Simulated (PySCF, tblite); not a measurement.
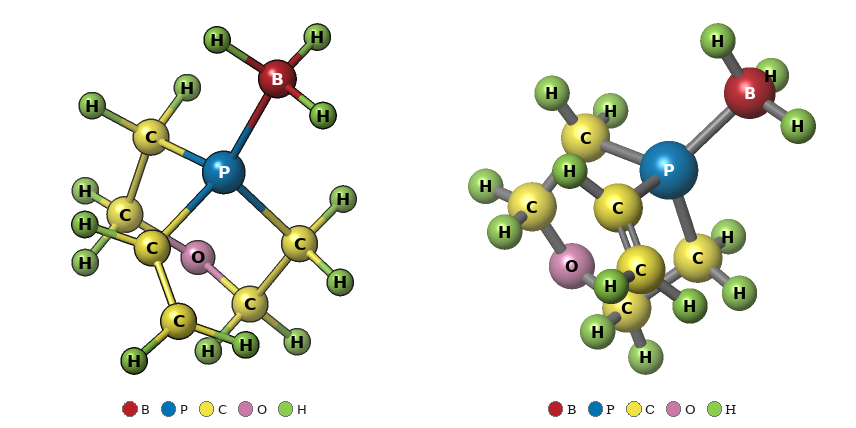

Both panels show the same species.

Computed geometry: GFN2-xTB optimisation. A GFN2-xTB frequency run at this geometry shows a minimum.

Which formula does it have?

C₆H₁₄BOP, 23 atoms: 6 carbon, 14 hydrogen, 1 boron, 1 oxygen and 1 phosphorus.

Give a SMILES string for it.

[BH3-][P+]1(C=C)CCOCC1

Does it have rings?

Independent rings (smallest set): 1 of 6 members.

How many bonds of each kind are drawn?

11 C–H, 3 C–P, 3 C–C, 3 B–H, 2 C–O, 1 B–P.

The parts below concern this one geometry. Atoms keep their numbers from picture to picture.

**Symmetry**

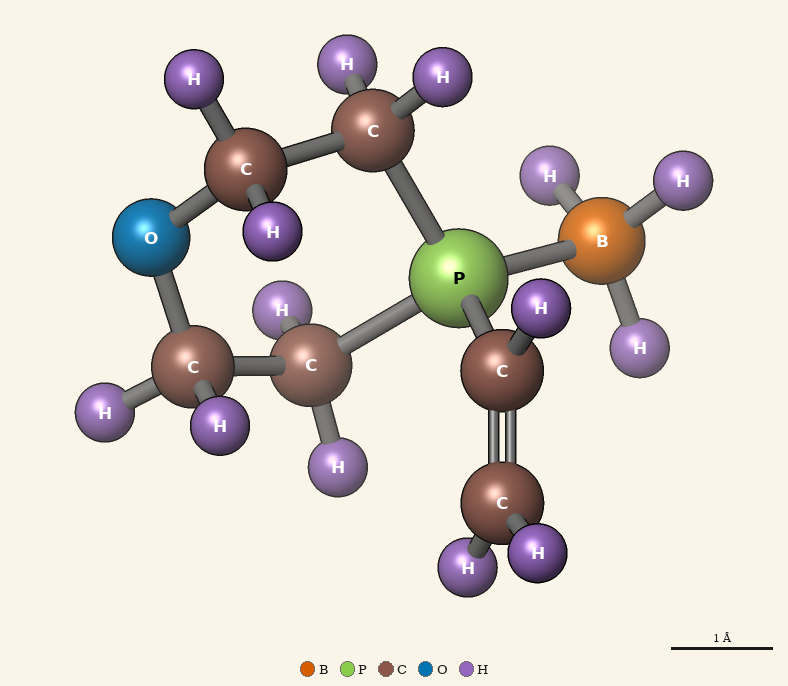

Atoms fade into the background with distance from the viewer. A GFN2-xTB frequency run at this geometry shows a minimum. Masses are those of the most abundant isotopes; constants are for the rigid equilibrium geometry.

What kind of rotor is it, and what are its rotational constants in GHz?

An asymmetric top (C1): A = 1.80, B = 1.18, C = 1.02 GHz. Ray's parameter κ is −0.59, nearer the prolate limit.

**Charges**

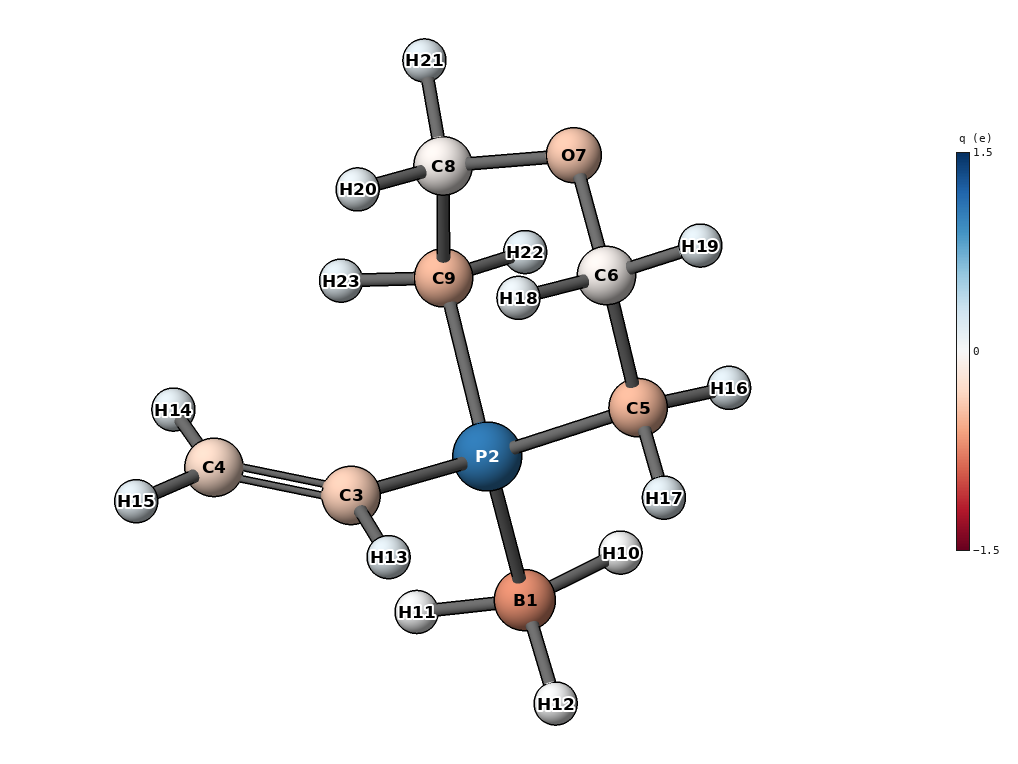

Atoms are coloured by their IAO charges. A GFN2-xTB frequency run at this geometry shows a minimum. Method: PBE0/pcSseg-1, gas phase (PySCF 2.14.0).

List the IAO charges.

```csv
atom,value (e)
B1,−0.68
P2,1.05
C3,−0.36
C4,−0.28
C5,−0.48
C6,−0.05
O7,−0.39
C8,−0.05
C9,−0.48
H10,0.01
H11,0.01
H12,0.01
H13,0.16
H14,0.15
H15,0.16
H16,0.17
H17,0.16
H18,0.12
H19,0.16
H20,0.12
H21,0.16
H22,0.17
H23,0.16
```

**Electronic properties**

A GFN2-xTB frequency run at this geometry shows a minimum. Method: PBE0/pcSseg-1, gas phase (PySCF 2.14.0).

Give the LUMO energy (Kohn–Sham orbital) at this level.

−0.99 eV.

Estimate the dipole moment.

4.66 D.

Give the HOMO energy (Kohn–Sham orbital) at this level.

−7.53 eV.

**Ring current**

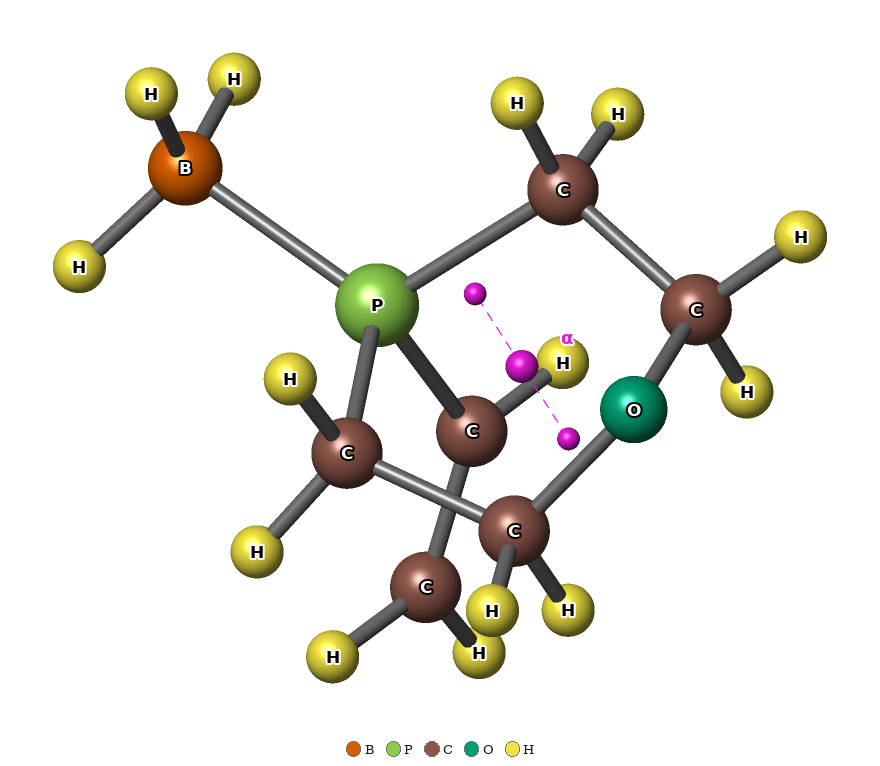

The small points mark where nucleus-independent chemical shifts (NICS) were computed: at the centre of each lettered ring and 1 Å above and below it. A GFN2-xTB frequency run at this geometry shows a minimum. Method: GIAO PBE0/pcSseg-1 NMR shielding, non-relativistic, gas phase (PySCF 2.14.0).

Give NICS(0), NICS(1) and the out-of-plane component NICS(1)zz for each ring (means of the two sides).

| ring | members | NICS(0) | NICS(1) | NICS(1)zz |
| --- | --- | --- | --- | --- |
| α | C4OP | −2.0 | −1.9 | 3.2 |

Values in ppm.

What do the values say about the ring currents?

Ring α: weak, as in a non-aromatic ring. NICS is one index among several.

**NMR shielding**

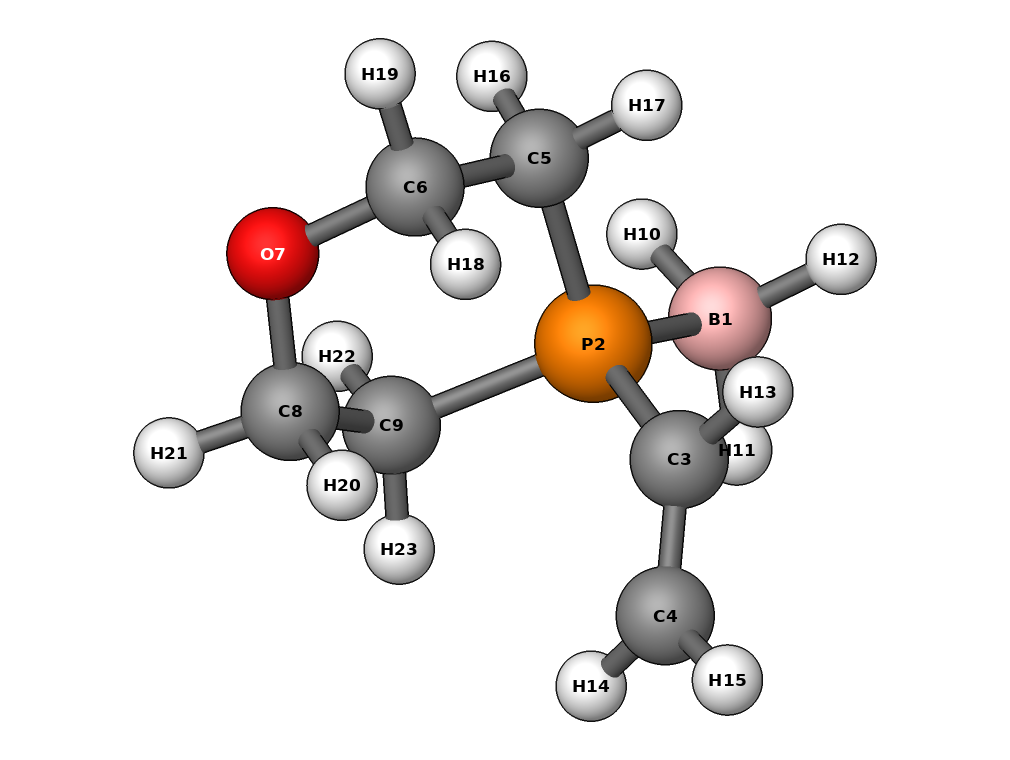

A GFN2-xTB frequency run at this geometry shows a minimum. Method: GIAO PBE0/pcSseg-1 NMR shielding, non-relativistic, gas phase (PySCF 2.14.0). Principal shieldings σ11 ≤ σ22 ≤ σ33, span Ω = σ33 − σ11, skew κ = 3(σiso − σ22)/Ω.

Give the shielding tensors of the P atoms.

| atom | σ11 | σ22 | σ33 | σiso | Ω | κ |
| --- | --- | --- | --- | --- | --- | --- |
| P2 | 261.8 | 324.3 | 403.5 | 329.9 | 141.8 | 0.12 |

Shieldings and span in ppm.

The geometry is semi-empirical. Around B, P such bond lengths and angles can be off by a tenth of an ångström or more and by several degrees, and values that hang on the shape move with them.

Wall times with 23 atoms in the input: PBE0/pcSseg-1 NMR shielding in PySCF, 52 s, on one thread of Arm Neoverse V2. The times give a sense of scale. The hosts were shared, so the times are rough.
